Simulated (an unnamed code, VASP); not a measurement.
# Cross-check of VN (VN(001)) between VASP and the unnamed code

One calculation is typed for both programs; each brings its own data sets and cutoff. How far apart do they land? The structure shown is the end of the VASP relaxation below.

Program: the unnamed code. Level of theory: plane waves, with VASP 6.6.1 beside it; single point at PBEsol. Results are calculated unless marked as measured.

In doubt: too few empty bands were carried, so the values of those runs are not to be relied on.

**1. The structure**

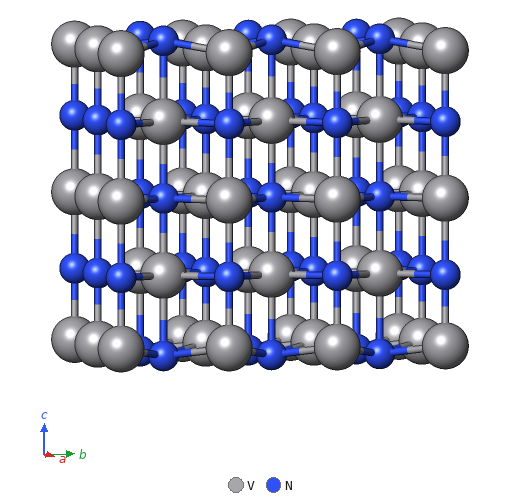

The starting structure, seen from the side, with the c axis up (vanadium grey, nitrogen blue). 2×3×1 cells are drawn. Some periodic images of atoms are drawn too.

The cell holds 10 atoms: 5 V and 5 N. Cell: a = 2.906 Å, b = 2.906 Å, c = 24.220 Å, α = 90.0°, β = 90.0°, γ = 90.0°. It derives from VN. Vacuum lies along c.

As a file:

```xyz
10
Lattice="2.9062 0.0000 0.0000 0.0000 2.9062 0.0000 0.0000 0.0000 24.2200" Properties=species:S:1:pos:R:3
V     0.0000    0.0000    8.2255
V     1.4531    1.4531   10.0861
V     0.0000    0.0000   12.1100
V     1.4531    1.4531   14.1339
V     0.0000    0.0000   15.9945
N     1.4531    1.4531    7.9656
N     0.0000    0.0000   10.0967
N     1.4531    1.4531   12.1100
N     0.0000    0.0000   14.1233
N     1.4531    1.4531   16.2544
```

**2. VASP: relaxation, PBEsol**

This run makes the geometry at which the two programs are then compared.

Lines of VASP's logs that name or quote its potential files are left out.

Input file INCAR:

```
SYSTEM = VN
PREC = Normal
ENCUT = 400
EDIFF = 1E-05
NELM = 120
ISMEAR = 1
SIGMA = 0.1
LREAL = .FALSE.
ALGO = Fast
GGA = PS
NBANDS = 55
LASPH = .TRUE.
LORBIT = 11
LWAVE = .FALSE.
LCHARG = .FALSE.
KPAR = 2
IBRION = 2
NSW = 80
ISIF = 2
EDIFFG = -0.04
POTIM = 0.4
MAXMIX = 40
IDIPOL = 3
LDIPOL = .TRUE.
DIPOL = 0.5 0.5 0.5
ISYM = 2
```

Input file POSCAR:

```
VN
1.0
    2.9062088710      0.0000000000      0.0000000000
    0.0000000000      2.9062088710      0.0000000000
    0.0000000000      0.0000000000     24.2200000000
V N
5 5
Direct
    0.0000000000      0.0000000000      0.3303055330
    0.5000000000      0.5000000000      0.4151527660
    0.0000000000      0.0000000000      0.5000000000
    0.5000000000      0.5000000000      0.5848472340
    0.0000000000      0.0000000000      0.6696944670
    0.5000000000      0.5000000000      0.3303055330
    0.0000000000      0.0000000000      0.4151527660
    0.5000000000      0.5000000000      0.5000000000
    0.0000000000      0.0000000000      0.5848472340
    0.5000000000      0.5000000000      0.6696944670
```

Input file KPOINTS:

```
Automatic mesh
0
Gamma
11 11 1
0 0 0
```

PAW data sets: V_sv and N (PBE family, release 64).

Launch:

```bash
> mpirun -np 2 vasp_std
```

Numbers of over 12 decimals in the logs are rounded to 6 here.

Log:

```text
[banner, memory and clock lines left out]
running    2 mpi-ranks, on    1 nodes
 distrk:  each k-point on    1 cores,    2 groups
 distr:  one band on    1 cores,    1 groups

 POSCAR found type information on POSCAR V N
 POSCAR found :  2 types and      10 ions
|                                                                             |
|               ----> ADVICE to this user running VASP <----                  |
|                                                                             |
|     You enforced a specific xc type in the INCAR file but a different       |
|     [... a line on the potential file left out ...]
|     I HOPE YOU KNOW WHAT YOU ARE DOING!                                     |
|                                                                             |

 LDA part: xc-table for (Slater+PW92), standard interpolation
 POSCAR, INCAR and KPOINTS ok, starting setup
 FFT: planning ... GRIDC
 FFT: planning ... GRID_SOFT
 FFT: planning ... GRID
 WAVECAR not read
 entering main loop
       N       E                     dE             d eps       ncg     rms          rms(c)
DAV:   1     0.113177914478E+04    0.11318E+04   -0.49839E+04  2806   0.135E+03
DAV:   2    -0.146241111547E+02   -0.11464E+04   -0.11201E+04  2651   0.480E+02
DAV:   3    -0.124222657105E+03   -0.10960E+03   -0.10808E+03  3081   0.143E+02
DAV:   4    -0.128209325436E+03   -0.39867E+01   -0.39268E+01  2860   0.262E+01
DAV:   5    -0.128311527520E+03   -0.10220E+00   -0.10071E+00  2822   0.405E+00    0.651E+01
RMM:   6    -0.119702497748E+03    0.86090E+01   -0.29376E+02  2896   0.702E+01    0.357E+01
RMM:   7    -0.156409050335E+03   -0.36707E+02   -0.12775E+02  2598   0.481E+01    0.510E+01
RMM:   8    -0.105510397408E+03    0.50899E+02   -0.51260E+01  2359   0.347E+01    0.269E+01
RMM:   9    -0.109478214021E+03   -0.39678E+01   -0.22668E+01  2398   0.209E+01    0.307E+01
RMM:  10    -0.101515608122E+03    0.79626E+01   -0.10679E+01  2405   0.170E+01    0.831E+00
RMM:  11    -0.100954442891E+03    0.56117E+00   -0.34636E+00  2612   0.628E+00    0.443E+00
RMM:  12    -0.100934167482E+03    0.20275E-01   -0.18939E+00  2742   0.417E+00    0.195E+00
RMM:  13    -0.100974744517E+03   -0.40577E-01   -0.44590E-01  2891   0.145E+00    0.206E+00
RMM:  14    -0.100977071484E+03   -0.23270E-02   -0.12688E-01  2847   0.572E-01    0.203E+00
[...]
RMM:  28    -0.100944180038E+03    0.97204E-04   -0.23744E-04  2444   0.486E-02    0.258E-01
RMM:  29    -0.100944052011E+03    0.12803E-03   -0.24947E-04  2556   0.404E-02    0.199E-01
RMM:  30    -0.100944005911E+03    0.46100E-04   -0.14490E-04  2274   0.282E-02    0.158E-01
RMM:  31    -0.100943945551E+03    0.60359E-04   -0.13075E-04  2426   0.303E-02    0.114E-01
RMM:  32    -0.100943935293E+03    0.10259E-04   -0.48515E-05  1616   0.155E-02    0.954E-02
RMM:  33    -0.100943920116E+03    0.15177E-04   -0.38178E-05  1767   0.162E-02    0.721E-02
RMM:  34    -0.100943906830E+03    0.13285E-04   -0.20917E-05  1592   0.143E-02    0.508E-02
RMM:  35    -0.100943903839E+03    0.29910E-05   -0.59337E-06  1329   0.995E-03
   1 F= -.10094390E+03 E0= -.10094449E+03  d E =-.100944E+03
[... from here on, the cycles between the ionic steps are left out ...]
   7 F= -.10160954E+03 E0= -.10160894E+03  d E =-.750143E-01
   8 F= -.10160967E+03 E0= -.10160911E+03  d E =-.751474E-01
   9 F= -.10161987E+03 E0= -.10161916E+03  d E =-.101963E-01
  10 F= -.10162895E+03 E0= -.10162824E+03  d E =-.192796E-01
  11 F= -.10163551E+03 E0= -.10163469E+03  d E =-.656256E-02
  12 F= -.10163630E+03 E0= -.10163542E+03  d E =-.734684E-02
  13 F= -.10163762E+03 E0= -.10163665E+03  d E =-.132000E-02
  14 F= -.10163875E+03 E0= -.10163756E+03  d E =-.245374E-02
  15 F= -.10163877E+03 E0= -.10163761E+03  d E =-.247385E-02
 curvature:  -3.19 expect dE=-0.746E-03 dE for cont linesearch -0.117E-04
 ZBRENT: interpolating
 opt :   3.1355  next Energy=  -101.638779 (dE=-0.248E-02)
 bond charge predicted
       N       E                     dE             d eps       ncg     rms          rms(c)
DAV:   1    -0.101638729751E+03    0.32683E-04   -0.12344E-02  2698   0.110E+00    0.323E-02
RMM:   2    -0.101638772055E+03   -0.42304E-04   -0.52445E-04  2233   0.147E-01    0.706E-03
RMM:   3    -0.101638776918E+03   -0.48626E-05   -0.48491E-05  1665   0.427E-02
  16 F= -.10163878E+03 E0= -.10163761E+03  d E =-.247881E-02
 curvature:  -1.93 expect dE=-0.359E-03 dE for cont linesearch -0.102E-04
 trial: gam=-0.00870 g(F)=  0.186E-03 g(S)=  0.000E+00 ort =-0.136E-03 (trialstep = 0.142E+01)
 search vector abs. value=  0.189E-03
 reached required accuracy - stopping structural energy minimisation
```

Parts of OUTCAR (step 2):

```text
ion  position               nearest neighbor table
   1  0.000  0.000  0.330-   7 2.05   6 2.06   6 2.06   6 2.06   6 2.06   2 2.91   2 2.91   2 2.91
                             2 2.91
   2  0.500  0.500  0.415-   6 2.05   7 2.06   7 2.06   7 2.06   7 2.06   8 2.06   1 2.91   1 2.91
                             1 2.91   1 2.91   3 2.91   3 2.91   3 2.91   3 2.91
   3  0.000  0.000  0.500-   8 2.06   8 2.06   8 2.06   8 2.06   9 2.06   7 2.06   4 2.91   4 2.91
                             2 2.91   4 2.91   2 2.91   2 2.91   4 2.91   2 2.91
   4  0.500  0.500  0.585-  10 2.05   9 2.06   9 2.06   9 2.06   9 2.06   8 2.06   5 2.91   5 2.91
                             5 2.91   5 2.91   3 2.91   3 2.91   3 2.91   3 2.91
   5  0.000  0.000  0.670-   9 2.05  10 2.06  10 2.06  10 2.06  10 2.06   4 2.91   4 2.91   4 2.91
                             4 2.91
   6  0.500  0.500  0.330-   2 2.05   1 2.06   1 2.06   1 2.06   1 2.06
   7  0.000  0.000  0.415-   1 2.05   2 2.06   2 2.06   2 2.06   2 2.06   3 2.06
   8  0.500  0.500  0.500-   3 2.06   3 2.06   3 2.06   3 2.06   4 2.06   2 2.06
   9  0.000  0.000  0.585-   5 2.05   4 2.06   4 2.06   4 2.06   4 2.06   3 2.06
  10  0.500  0.500  0.670-   4 2.05   5 2.06   5 2.06   5 2.06   5 2.06

  LATTYP: Found a simple tetragonal cell.
 ALAT       =     2.9062088710
 C/A-ratio  =     8.3338813812

 Subroutine GETGRP returns: Found 16 space group operations
 (whereof 16 operations were pure point group operations)

The static configuration has the point symmetry D_4h.

 Found     21 irreducible k-points:

   k-points           NKPTS =     21   k-points in BZ     NKDIM =     21   number of bands    NBANDS=     55

   dimension x,y,z NGX =    14 NGY =   14 NGZ =  120
   dimension x,y,z NGXF=    28 NGYF=   28 NGZF=  240

   ENCUT  =  400.0 eV  29.40 Ry    5.42 a.u.   4.74  4.74 39.50*2*pi/ulx,y,z

   NELECT =      90.0000    total number of electrons

 k-points in reciprocal lattice and weights: Automatic mesh
   0.00000000  0.00000000  0.00000000       0.008
   0.09090909  0.00000000  0.00000000       0.033
   0.18181818  0.00000000  0.00000000       0.033
   0.27272727  0.00000000  0.00000000       0.033
   0.36363636  0.00000000  0.00000000       0.033
   0.45454545  0.00000000  0.00000000       0.033
   0.09090909  0.09090909  0.00000000       0.033
   0.18181818  0.09090909  0.00000000       0.066
   0.27272727  0.09090909  0.00000000       0.066
[...]
0.45454545  0.36363636  0.00000000       0.066
   0.45454545  0.45454545  0.00000000       0.033

 dipolmoment           0.000000      0.000000     -0.000000 electrons x Angstroem

 average (electrostatic) potential at core
       1 -78.5687       2 -78.3836       3 -78.7475       4 -78.3836       5 -78.5687
       6 -66.5961       7 -67.6671       8 -67.2456       9 -67.6671      10 -66.5961

 E-fermi :   2.7757

 k-point     1 :       0.0000    0.0000    0.0000
  band No.  band energies     occupation
    ...
     49       2.4022      2.00000
     50       2.4610      2.00008
     51       2.7604      1.25499
     52       2.7604      1.25499
     53       2.7969      0.64968
     54       3.2764     -0.00000
     55       3.3826     -0.00000

 k-point     2 :       0.0909    0.0000    0.0000
  band No.  band energies     occupation
    ...
     46       1.4916      2.00000
     47       1.6298      2.00000
     48       2.2749      2.00000
     49       2.3086      2.00000
     50       2.7599      1.26428
     51       3.0540     -0.00060
     52       3.1504     -0.00000
     53       3.3944     -0.00000
     54       3.6675     -0.00000
     55       3.7364     -0.00000

 k-point     3 :       0.1818    0.0000    0.0000
  band No.  band energies     occupation
    ...
     45       1.6349      2.00000
     46       2.0651      2.00000
     47       2.1678      2.00000
     48       2.3108      2.00000
     49       2.4001      2.00000
     50       3.1084     -0.00003
     51       3.5132     -0.00000
     52       3.6796     -0.00000
     53       3.7107     -0.00000
     54       3.9285     -0.00000
    ...

  Total      -11.5509107    -11.5509107     -2.7270747      0.0000000      0.0000000      0.0000000
  in kB      -90.4688399    -90.4688399    -21.3589468      0.0000000      0.0000000      0.0000000
  external PRESSURE =     -67.4322089 kB  Pullay stress =       0.0000000 kB

  energy-cutoff  :      400.00
  volume of cell :      204.56
      direct lattice vectors                 reciprocal lattice vectors
     2.906208871  0.000000000  0.000000000     0.344090891  0.000000000  0.000000000
     0.000000000  2.906208871  0.000000000     0.000000000  0.344090891  0.000000000
     0.000000000  0.000000000 24.220000000     0.000000000  0.000000000  0.041288192

 POSITION                                       TOTAL-FORCE (eV/Angst)
 -----------------------------------------------------------------------------------
      0.00000      0.00000      8.22546         0.000000      0.000000     -0.005748
      1.45310      1.45310     10.08606         0.000000      0.000000      0.029530
      0.00000      0.00000     12.11000         0.000000      0.000000      0.000000
      1.45310      1.45310     14.13394        -0.000000      0.000000     -0.029530
      0.00000      0.00000     15.99454         0.000000      0.000000      0.005748
      1.45310      1.45310      7.96562         0.000000      0.000000     -0.038069
      0.00000      0.00000     10.09671        -0.000000     -0.000000      0.007757
      1.45310      1.45310     12.11000         0.000000      0.000000      0.000000
      0.00000      2.90621     14.12329         0.000000     -0.000000     -0.007757
      1.45310      1.45310     16.25438         0.000000     -0.000000      0.038069
 -----------------------------------------------------------------------------------
    total drift:                                0.000000     -0.000000     -0.000000

  FREE ENERGIE OF THE ION-ELECTRON SYSTEM (eV)
  ---------------------------------------------------
  free  energy   TOTEN  =      -101.6387769176 eV

  energy  without entropy=     -101.6352620880  energy(sigma->0) =     -101.63760531

 reached required accuracy - stopping structural energy minimisation

 vacuum level on the upper side and lower side of the slab         6.211         6.211

 total charge
# of ion       s       p       d       tot
------------------------------------------
    1        2.257   6.273   3.148  11.679
    2        2.243   6.294   3.238  11.775
    3        2.250   6.301   3.186  11.737
    4        2.243   6.294   3.238  11.775
    5        2.257   6.273   3.148  11.679
    6        1.257   2.366   0.000   3.623
    7        1.259   2.479   0.000   3.738
    8        1.253   2.466   0.000   3.719
    9        1.259   2.479   0.000   3.738
   10        1.257   2.366   0.000   3.623
--------------------------------------------------
tot         17.537  43.592  15.958  77.087

[... 3 further parts left out ...]
```

(Continued in part 2 of 2.)

[Lines on the potential files, build, host, timing and source positions are cut from VASP's logs without a mark.]

[Logs are printed without paths, hosts, clocks, repeated set-up lines and the standing remarks that a program may print on its own settings, such as how far it seeks lower states.]

[Hosts, paths, dates, database ids (printed as entryN), source tags and the programs' standing remarks are cut or masked in the printed files.]
